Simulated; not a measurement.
# What other settings do to the phonons of CaH2S2 (built on the sites of a database entry of CaH2O2)

Which inputs matter for the phonons of CaH2S2 (built on the sites of a database entry of CaH2O2), and which break the run?

Main program and level: unnamed code; DFT PBEsol, scalar-relativistic, plane waves, PAW.

The structure was built from a prototype and need not be the compound's stable phase.

### Step 1. The starting structure

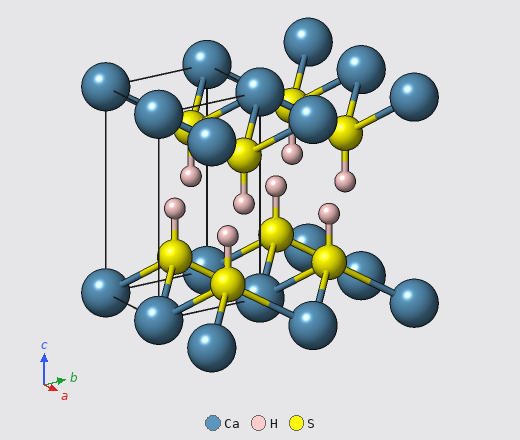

Start, viewed slightly off an axis; calcium blue, hydrogen pink, sulfur yellow. 2×2×1 cells are drawn. Bonds to atoms that aren't drawn are left out. Some periodic images of atoms are drawn too.

### Step 2. Modes at Γ

The cell comes from relaxations at this level that are not shown. The zone centre comes first: it holds the modes that light can see, as far as symmetry allows. The response to a homogeneous field gives the Born charges and the dielectric tensor, and its change with displacement the Raman tensors.

input.yaml

```yaml
crystal:
  lattice:
    - [4.3236979803, 0.0, 0.0]
    - [-2.1618489902, 3.7444322892, 0.0]
    - [0.0, 0.0, 5.7849619197]
  atoms:
    - { symbol: Ca, position: [0.0, 0.0, 0.0] }
    - { symbol: H, position: [0.3333333333, 0.6666666667, 0.5379721974] }
    - { symbol: H, position: [0.6666666667, 0.3333333333, 0.4620278026] }
    - { symbol: S, position: [0.3333333333, 0.6666666667, 0.7727854978] }
    - { symbol: S, position: [0.6666666667, 0.3333333333, 0.2272145022] }
kpoints:
  mp_grid: { grid: [6, 6, 4] }
hamiltonian:
  xc: pbesol
scf:
  occupations: { method: fixed }
output:
  eigenvalues: true
phonons:
  method: dfpt
  dielectric: true
  rigid_motions: translations
  raman: true
```

The run is started by

```console
> dft run input.yaml --threads 8 --pin off --max-ram 14336MiB --backend cpu --events-out ev --progress --plain --runs-dir out
```

Numbers of over 12 decimals in the logs are rounded to 6 here.

The log of the run:

```text
Engine: dft, x86_64-unknown-linux-gnu
Pseudopotentials: kind: paw
Pseudopotential: Ca, paw, valence charge 10, recommended cutoff 420 eV (normal), Ca.paw
Pseudopotential: H, paw, valence charge 1, recommended cutoff 420 eV (normal), H.paw
Pseudopotential: S, paw, valence charge 6, recommended cutoff 420 eV (normal), S.paw
Functional definition: PBEsol
  exchange = pbesol_x
  correlation = pbesol_c
Crystal: 5 atoms, lattice volume = 93.657 Å³
Basis set: ecut = 420 eV, 1825 PW (Γ), exchange–correlation on 60×60×80 points (8 copies of the dense FFT grid, shifted against one another)
Bands: 17, of which v1, the nominal top of the filled ones, is band 12 counted from 1 (11 counted from 0)
Symmetry: 12 space group operations
k-points: 47 of 144 (irreducible under 2 space group operations, time reversal used)
Non-local potential: Ca, projectors of the file, l = 0: 3, l = 1: 2, l = 2: 2
Non-local potential: H, projectors of the file, l = 0: 2, l = 1: 1
Non-local potential: S, projectors of the file, l = 0: 2, l = 1: 2, l = 2: 2
PAW form: soft (Blöchl's): semilocal exchange-correlation on the pseudo side does not see the compensation charge
PAW frozen core: Ca, regenerated for the run's functional, and the local potential with it (the file was generated under x = pbe(κ = 0.804, μ = 0.219515), c = pbe(β = 0.066725))
PAW frozen core: S, regenerated for the run's functional, and the local potential with it (the file was generated under x = pbe(κ = 0.804, μ = 0.219515), c = pbe(β = 0.066725))
PAW one-centre angular grid: Ca, 110 points (default); XC on 64 Gauss nodes
PAW one-centre angular grid: H, 110 points (default); XC on 64 Gauss nodes
PAW one-centre angular grid: S, 110 points (default); XC on 64 Gauss nodes
Initial density: superposition of atomic densities (neutral atoms: chi_scale 0, normalization atom), corrected by the library's trained network
Initial wavefunctions: pseudopotential atomic-orbital guess
Functional: x = pbesol(κ = 0.804, μ = 0.123457), c = pbesol(β = 0.046)
SCF iter   1: F=—  HF=-3599.408344 eV  |F-HF|=—  |Δ(HF+E_count)|=         —  Δρ=4.65e-3  dr2=2.36e-2  ethr=1.77e-3  ⟨swp⟩=4.7  Hψ=3855  notcnv=0  defer=129
preconditioner: auto → Resta (q_TF=auto, 2.174 Å⁻¹)  ε∞=3.5  [insulator: Δε(μ)=3.158 eV  Ē_g=9.695 eV  n_scr=22 (ndim 8)  ℏωp=15.3 eV  f_vac=0.038  ε∞_Penn≈3.5]
SCF iter   2: F=—  HF=-3599.403245 eV  |F-HF|=—  |Δ(HF+E_count)|=   5.10e-3  Δρ=2.26e-3  dr2=5.12e-3  ethr=9.82e-5  ⟨swp⟩=2.9  Hψ=1623  notcnv=0  defer=139
SCF iter   3: F=—  HF=-3599.402642 eV  |F-HF|=—  |Δ(HF+E_count)|=   6.03e-4  Δρ=3.58e-4  dr2=1.63e-4  ethr=2.13e-5  ⟨swp⟩=2.7  Hψ=1172  notcnv=0  defer=139
SCF iter   4: F=—  HF=-3599.402720 eV  |F-HF|=—  |Δ(HF+E_count)|=   7.82e-5  Δρ=1.19e-4  dr2=2.01e-5  ethr=6.81e-7  ⟨swp⟩=2.7  Hψ=1174  notcnv=0  defer=139
SCF iter   5: F=—  HF=-3599.402734 eV  |F-HF|=—  |Δ(HF+E_count)|=   1.41e-5  Δρ=3.28e-5  dr2=1.58e-6  ethr=8.36e-8  ⟨swp⟩=2.0  Hψ=1069  notcnv=0  defer=90
SCF iter   6: F=—  HF=-3599.402737 eV  |F-HF|=—  |Δ(HF+E_count)|=   2.47e-6  Δρ=7.09e-6  dr2=6.52e-8  ethr=6.59e-9  ⟨swp⟩=2.0  Hψ=1072  notcnv=0  defer=87
SCF iter   7: F=—  HF=-3599.402737 eV  |F-HF|=—  |Δ(HF+E_count)|=   2.67e-7  Δρ=1.66e-6  dr2=4.61e-9  ethr=2.72e-10  ⟨swp⟩=2.0  Hψ=1145  notcnv=0  defer=88
SCF iter   8: F=—  HF=-3599.402737 eV  |F-HF|=—  |Δ(HF+E_count)|=   1.77e-8  Δρ=4.92e-7  dr2=4.72e-10  ethr=1.92e-11  ⟨swp⟩=2.0  Hψ=1126  notcnv=0  defer=88
SCF iter   9: F=-3599.402737 eV  HF=-3599.402737 eV  |F-HF|=1.18e-11  |Δ(HF+E_count)|=  8.45e-10  Δρ=1.08e-7  dr2=1.46e-11  ethr=1.00e-12  ⟨swp⟩=14.3  Hψ=6692  notcnv=0
SCF 1 converged in 9 iterations: F = -3599.402737 eV  dr2 = 1.46e-11
  greatest PAW one-centre occupation: 0.995 electrons in one spin orbital (limit 2), on the Ca atom at site 0 (counted from 0), in its partial waves of l = 0
DFPT response loops at Γ: preconditioner auto → Resta (q_TF=auto, 2.174 Å⁻¹)  ε∞=4.3 (no band partly filled); β = 1.00, the filter's whole step (`scf.mixing.beta` (0.50) is not read by the response loops at its default; to damp them type it under 1.00, their step now; it binds the ground state too); Broyden in place of MSR1
── the response to a field inside a basis, on 8×8×6 k-points: an SCF that follows is theirs, and a resumed run solves both again ──
Bands: 13, of which v1, the nominal top of the filled ones, is band 12 counted from 1 (11 counted from 0)
k-points: 108 of 384 (irreducible under 4 space group operations)
Initial density: handed on by an earlier stage of this run
Initial wavefunctions: pseudopotential atomic-orbital guess (no wavefunctions were taken with the density)
Eigensolver: Dense (108 Hₖ)
SCF iter   1: F=—  HF=-3599.400713 eV  |F-HF|=—  |Δ(HF+E_count)|=         —  Δρ=1.33e-4  dr2=3.22e-6  ethr=1.00e-1
preconditioner: auto → Resta (q_TF=auto, 2.174 Å⁻¹)  ε∞=4.3  [insulator: Δε(μ)=3.283 eV  Ē_g=8.491 eV  n_scr=22 (ndim 8)  ℏωp=15.3 eV  f_vac=0.034  ε∞_Penn≈4.3]
SCF iter   2: F=—  HF=-3599.400716 eV  |F-HF|=—  |Δ(HF+E_count)|=   2.88e-6  Δρ=6.98e-5  dr2=8.66e-7  ethr=1.34e-8
SCF iter   3: F=—  HF=-3599.400717 eV  |F-HF|=—  |Δ(HF+E_count)|=   1.22e-6  Δρ=2.53e-6  dr2=4.34e-9  ethr=3.61e-9
SCF iter   4: F=—  HF=-3599.400717 eV  |F-HF|=—  |Δ(HF+E_count)|=   4.04e-9  Δρ=6.62e-7  dr2=5.26e-10  ethr=1.81e-11
SCF iter   5: F=-3599.400717 eV  HF=-3599.400717 eV  |F-HF|=6.59e-11  |Δ(HF+E_count)|=  7.22e-10  Δρ=1.36e-7  dr2=3.13e-11  ethr=2.19e-12
SCF 1 converged in 5 iterations: F = -3599.400717 eV  dr2 = 3.13e-11
DFPT response loops at Γ: mixed as the last ones told, above
DFPT response loops at Γ: mixed as the last ones told, above
SCF converged after 9 iterations
Free energy (F): -3599.402737 eV
Harris-Foulkes:  -3599.402737 eV  (|F-HF|=1.18e-11)
Internal energy: -3599.402737 eV  (E = F + TS)
E sigma→0 (E₀):  -3599.402737 eV
Fermi energy:    2.678850 eV
--- Per-component energies (eV) ---
  E_band       = -207.242898
  E_kinetic    = 518.151808
  E_local      = -1266.835560  (includes V_loc(G=0)·N_el)
  E_nonlocal   = 124.574952
  E_hartree    = 430.414601
  E_xc         = -345.683070
  E_vxc        = -367.897268  (∫ρ·V_xc dr)
  E_paw        = -2006.233104  (= ΣΔE_a)
  E_vpaw       = -76.063800  (= ΣTr[D̂ρ^β])
  E_aug_tail   = -0.002229  (compensation charges beyond the density's cutoff)
  E_ewald      = -1054.032829
  E_core_change = 0.242693  (= ΣΔE_core)
  E_smearing   = -0.000000  (= −TS)
  E_closure    = -0.000000  (closes the sum)
  Σ components = -3599.402737   (vs F -3599.402737, Δ=0.00e0)
--- Band table (eV; the first three rows and the last of 47) ---
  k-point 0: bands = [... 8 lower, 1.3863, 1.3863, 2.6789, 2.6789, 6.4027, 6.5173, 7.3038, 7.6978, ... 1 higher]
  k-point 1: bands = [... 8 lower, 1.4525, 1.4525, 2.5729, 2.5729, 6.3305, 7.0726, 7.6011, 7.6011, ... 1 higher]
  k-point 2: bands = [... 8 lower, 1.5321, 1.5321, 2.4546, 2.4546, 6.3932, 7.5094, 7.5094, 7.5855, ... 1 higher]
  k-point 46: bands = [... 8 lower, 0.8109, 1.3946, 1.5237, 2.0538, 6.7629, 7.2401, 8.1703, 8.6923, ... 1 higher]
--- Phonons (Γ-DFPT): 6 representative perturbations + reference, on 47 of 144 k-points (Σ response iterations 19) ---
  k mesh reduced under 2 symmetry operations, with k and −k counted as one. Each operation leaves every solved perturbation unchanged. A smaller set is not considered because the run solves the response to a homogeneous field
  ASR residual: 1.227e-4 → 0.000e0 eV/Å²; symmetrization residual: 8.437e-7 eV/Å²
  ASR residual per site (eV/Å²): 6.21e-5 1.83e-5 1.83e-5 1.23e-4 1.23e-4
  Γ frequencies (cm⁻¹): 0.00 0.00 0.00 153.51 153.51 202.56 205.80 205.80 226.51 250.23 250.23 464.62 464.62 2557.41 2562.73
  ε∞ (high-frequency dielectric tensor):
        3.791704    -0.000000     0.000000
       -0.000000     3.791704     0.000000
        0.000000     0.000000     3.493281
  ε⁰ (static dielectric tensor: ions relaxed, cell fixed):
        6.388398     0.000000     0.000000
       -0.000000     6.388398    -0.000000
        0.000000    -0.000000     4.794723
  ε⁰ − ε∞ (ionic part):
        2.596695     0.000000     0.000000
        0.000000     2.596695    -0.000000
        0.000000    -0.000000     1.301443
  softest optical mode at Γ: 153.51 cm⁻¹; the repairs (sum rule, projections) moved no ω² at Γ by more than (2.89 cm⁻¹)²
  Born effective charges Z* (e; rows j = field, columns β = displacement):
    site 0:
         2.44598   -0.00000    0.00000
        -0.00000    2.44598    0.00000
         0.00000    0.00000    1.76099
    site 1:
         0.11708   -0.00000    0.00000
        -0.00000    0.11708    0.00000
         0.00000    0.00000    0.26460
    site 2:
         0.11708   -0.00000    0.00000
        -0.00000    0.11708    0.00000
         0.00000    0.00000    0.26460
    site 3:
        -1.34007    0.00000   -0.00000
         0.00000   -1.34007   -0.00000
        -0.00000   -0.00000   -1.14510
    site 4:
        -1.34007    0.00000   -0.00000
         0.00000   -1.34007   -0.00000
        -0.00000   -0.00000   -1.14510
  Z* charge neutrality: 5.226e-4 e pre-enforcement
  solved inside a basis spanned on kpoints, on 8×8×6 k-points: ε∞ is read to err by 8.8e-3, Z* by 1.1e-2 e (field_mesh: kpoints solves on kpoints); Z* is corrected for what the basis lacks
  Raman tensors (in the event stream and the table raman_tensors.tsv): an entry may err by 1.0e-2 Å², one of the second-order susceptibility by 1.1e-20 pm/V (basis, points and sum rule); their sum over the sites missed zero by 1.776e-15 Å² ahead of its enforcement
  optical modes at Γ without the LO–TO term, one row a degenerate level:
      ω (cm⁻¹)  modes    IR ((D/Å)²/amu)  static Raman (Å⁴/amu)  depolarisation
        153.51      2             0.0000                 2.5411           0.750
        202.56      1             0.0000                22.4694           0.041
        205.80      2             2.0226                 0.0000               —
        226.51      1             2.9012                 0.0000               —
        250.23      2            11.2896                 0.0000               —
        464.62      2             0.0000               232.5198           0.750
       2557.41      1             0.0000              5345.8453           0.077
       2562.73      1             3.9761                 0.0000               —
  optical modes at Γ + LO–TO along q̂ = [1.0000, 0.0000, 0.0000]:
      ω (cm⁻¹)  modes    IR ((D/Å)²/amu)  static Raman (Å⁴/amu)  depolarisation
        153.51      2             0.0000                 2.5411           0.750
        202.56      1             0.0000                22.4694           0.041
        205.80      1             1.0113                 0.0000               —
        210.88      1             0.1142                 0.0000               —
        226.51      1             2.9012                 0.0000               —
        250.23      1             5.6448                 0.0000               —
        316.98      1             6.5418                 0.0000               —
        464.62      2             0.0000               232.5198           0.750
       2557.41      1             0.0000              5345.8453           0.077
       2562.73      1             3.9761                 0.0000               —
  optical modes at Γ + LO–TO along q̂ = [0.0000, 1.0000, 0.0000]:
      ω (cm⁻¹)  modes    IR ((D/Å)²/amu)  static Raman (Å⁴/amu)  depolarisation
        153.51      2             0.0000                 2.5411           0.750
        202.56      1             0.0000                22.4694           0.041
        205.80      1             1.0113                 0.0000               —
        210.88      1             0.1142                 0.0000               —
        226.51      1             2.9012                 0.0000               —
        250.23      1             5.6448                 0.0000               —
        316.98      1             6.5418                 0.0000               —
        464.62      2             0.0000               232.5198           0.750
       2557.41      1             0.0000              5345.8453           0.077
       2562.73      1             3.9761                 0.0000               —
  optical modes at Γ + LO–TO along q̂ = [0.0000, 0.0000, 1.0000]:
      ω (cm⁻¹)  modes    IR ((D/Å)²/amu)  static Raman (Å⁴/amu)  depolarisation
        153.51      2             0.0000                 2.5411           0.750
        202.56      1             0.0000                22.4694           0.041
        205.80      2             2.0226                 0.0000               —
        250.23      2            11.2896                 0.0000               —
        264.85      1             2.8781                 0.0000               —
        464.62      2             0.0000               232.5198           0.750
       2557.41      1             0.0000              5345.8453           0.077
       2567.80      1             3.9991                 0.0000               —
```

The job ended after 57 s (8 threads of Intel Xeon Platinum 8375C at 2.90GHz (Ice Lake), shared host; peak memory 1.8 GiB; 6.9 min of CPU time).

In the SCF lines HF is the Harris–Foulkes energy and dr2 the Hartree energy of the density residual, in eV; the loop may stop once dr2 is under the threshold and the program's other checks hold. Hψ counts applications of the Hamiltonian.

This step gave:

```yaml
gap_on_the_k_mesh: 3.222 eV
volume_per_atom: 18.73 Å³
sum_rule_residual_before_enforcement: 1.23e-4 eV/Å²
miss_of_the_charge_sum_rule: 5.23e-4 e
estimated_error_of_the_dielectric_tensor: 0.008802
estimated_error_of_the_born_charges: 0.01086 e
point_group: -3m
highest_optical_mode_at_the_zone_centre_no_lo_to_term: 2563 cm⁻¹
lowest_optical_zone_centre_mode: 153.5 cm⁻¹
mean_high_frequency_dielectric_constant: 3.692
largest_born_charge_third_of_the_trace: 2.218 e
mean_static_dielectric_constant: 5.857
top_of_the_zone_centre_spectrum_with_the_field: 2568 cm⁻¹
```

Without the LO-TO term. Patterns of degenerate modes are one choice out of their space. The modes at Γ (shares of kinetic energy by element, %):

```tsv
mode	frequency (cm⁻¹)	symmetry	Ca %	H %	S %
1	0.0	acoustic	38	2	60
2	0.0	acoustic	38	2	60
3	0.0	acoustic	38	2	60
4	153.5	Eg	0	1	99
5	153.5	Eg	0	1	99
6	202.6	A1g	0	3	97
7	205.8	Eu	34	56	11
8	205.8	Eu	34	56	11
9	226.5	A2u	62	1	37
10	250.2	Eu	29	42	29
11	250.2	Eu	29	42	29
12	464.6	Eg	0	99	1
13	464.6	Eg	0	99	1
14	2557.4	A1g	0	97	3
15	2562.7	A2u	0	97	3
```

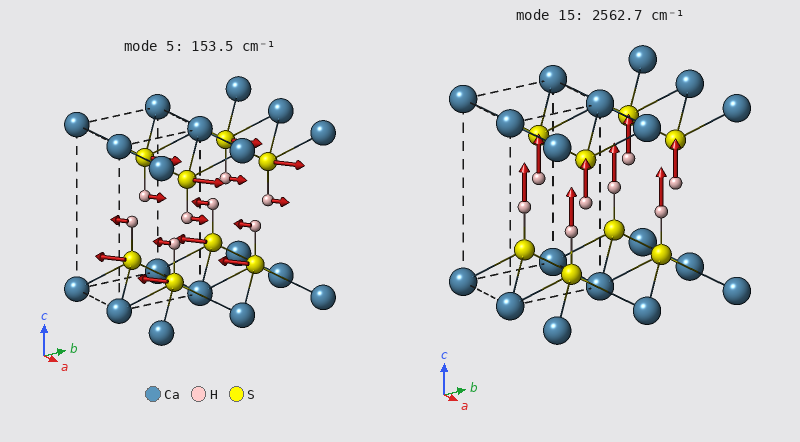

Displacement patterns of modes 5 and 15 at Γ; arrows are exaggerated. Bonds to atoms that aren't drawn are left out. 2×2×1 cells are drawn. Some periodic images of atoms are drawn too.

Before it was imposed, the acoustic sum rule was missed by 1.2e-4 eV/Å² and the charge sum rule by 5.2e-4 e. Small misses are needed for a sound result but don't prove that mesh and cutoff are converged. The lowest optical mode is real, 154 cm⁻¹.

(Part 1 of 2 ends here.)

[Logs are printed without paths, hosts, clocks, repeated set-up lines and the standing remarks that a program may print on its own settings, such as how far it seeks lower states.]

[Hosts, paths, dates, database ids (printed as entryN), source tags and the programs' standing remarks are cut or masked in the printed files.]
